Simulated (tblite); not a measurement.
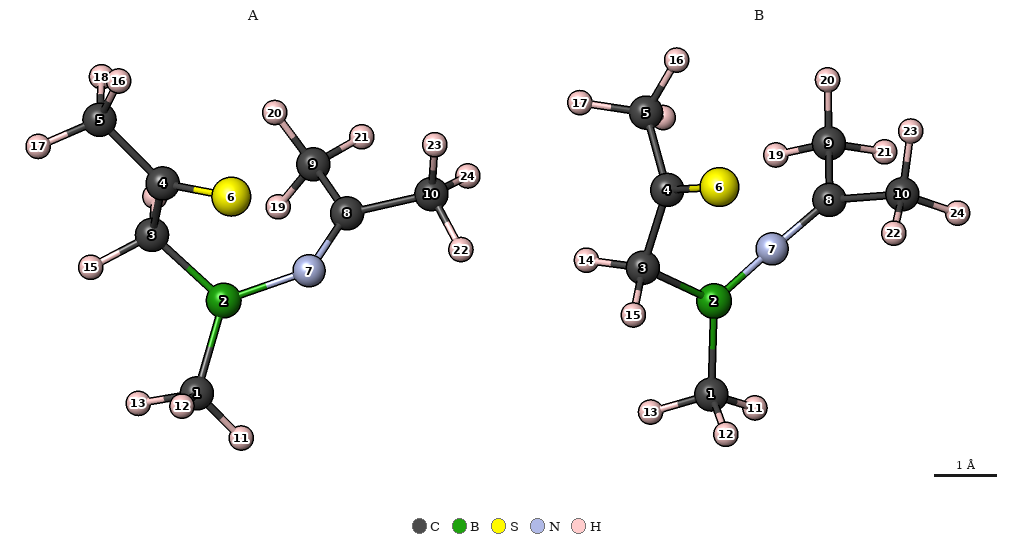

Two geometries of C₇H₁₄BNS, drawn at one scale. One is the start of a relaxation, the other its converged end. A ball-and-stick model, seen at a tilt.

Method: GFN2-xTB geometry optimisation, gas phase in tblite 0.8.0. 

Which one is relaxed?

Structure B is the relaxed one. The energy falls by 56.8 kcal/mol in 213 geometry steps. The largest move after the best rigid fit is that of H14, 2.10 Å. Largest moves by element: H 2.10 Å, C 1.18 Å, S 0.97 Å, N 0.96 Å, B 0.30 Å. Near-neighbour distances that change, for instance: S6–N7 2.644 → 3.703 Å, B2–S6 2.836 → 3.558 Å, C4–S6 1.449 → 1.632 Å, B2–N7 1.501 → 1.341 Å. Bond angles that change, for instance: B2–N7–C8 127.0° → 171.3°, H16–C5–H18 104.5° → 109.9°, H17–C5–H18 112.7° → 107.7°. Among other motions, groups turn about C3–C4 by about 90°, B2–C3 by about 40°, C8–C9 by about 35°. The run took 3.7 s on 1 thread of Arm Neoverse N1, on a shared host.
